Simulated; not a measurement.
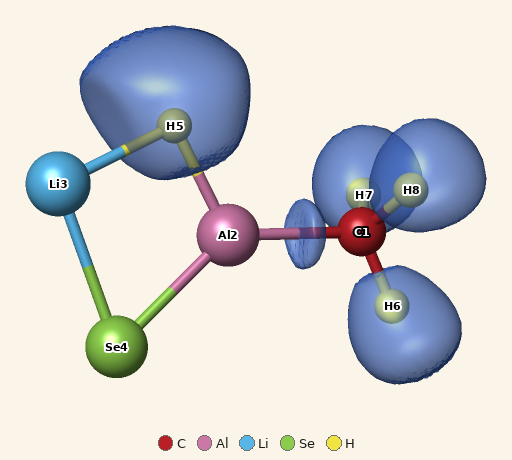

*CH$_{4}$AlLiSe. Isosurface of the electron localisation function at 0.9 (blue), seen at a tilt. Only the valence region is drawn (cores and ρ < 0.01 e/Å³ removed).*

Geometry: PBE0-D3(BJ)/pcseg-1.

Theory: isolated molecule in a Gaussian basis; Kohn-Sham density functional theory, functional PBE0.

```xyz
8

C    -0.3974    1.7093    1.0226
Al    0.7313    3.0160    0.1197
Li    2.3238    4.9726   -0.3482
Se    1.3704    3.5375   -1.9653
H     1.4953    4.1234    1.1121
H    -0.8623    1.0183    0.3084
H     0.1850    1.1163    1.7416
H    -1.1983    2.2056    1.5882
```

What do the ELF domains correspond to?

Answer. The ELF exceeds this value in one region between bonded Al–C atoms (shared pairs) and four regions around hydrogen nuclei. Profiles from the grid: C–Al (1.95 Å): the ELF peaks at about 0.95 between the atoms; a shared but strongly polarised pair. Al–Se (2.24 Å): the ELF peaks at about 0.80 in the valence shell of Se, 1.1 Å from its nucleus, and is about 0.80 at the midpoint.

Run time: the run behind this (8 atoms in its input) took 7.2 s of wall time on 2 threads of Arm Neoverse V1. Command: `dft run input.yaml --threads 2 --pin off --max-ram 4350MiB --events-out events.jsonl --progress --plain --runs-dir runs`. The host was shared, and the program was a development build.
